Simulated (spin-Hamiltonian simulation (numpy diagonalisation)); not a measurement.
# Energy levels of an arsenic-centred radical in a magnetic field

Levels of a spin Hamiltonian for an arsenic-centred radical with the field along z. Spin S = 1/2; g = 1.9970; A⊥(⁷⁵As) = 357 MHz and A∥(⁷⁵As) = 810 MHz.

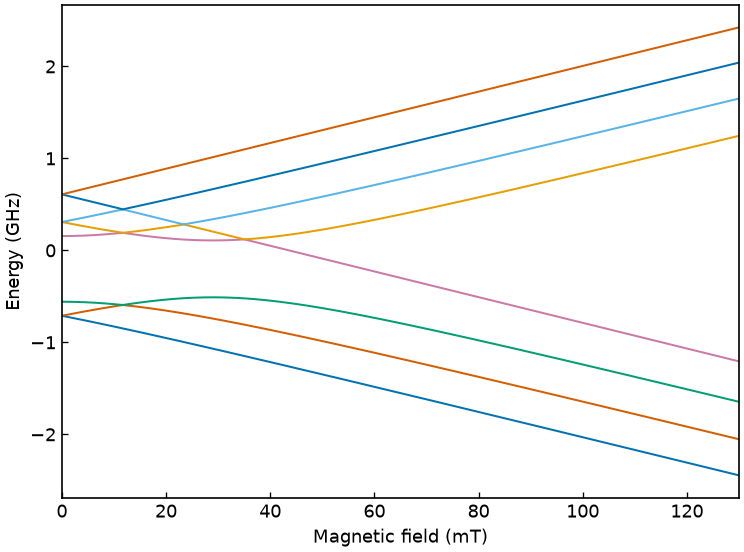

The diagram has 8 levels: 2S + 1 = 2 for the electron spin times 2I + 1 = 4 for the ⁷⁵As nucleus. At zero field they fall into five groups between 0 and 1320 MHz above the lowest. The splitting comes from the hyperfine coupling alone. Towards strong fields the slopes approach ±g μ_B/2h = ±14.0 GHz/T. Within each bundle neighbouring levels end up about |A|/2 = 405 MHz apart, with A the hyperfine coupling along z.

Unless a measurement is named, the values are calculated.
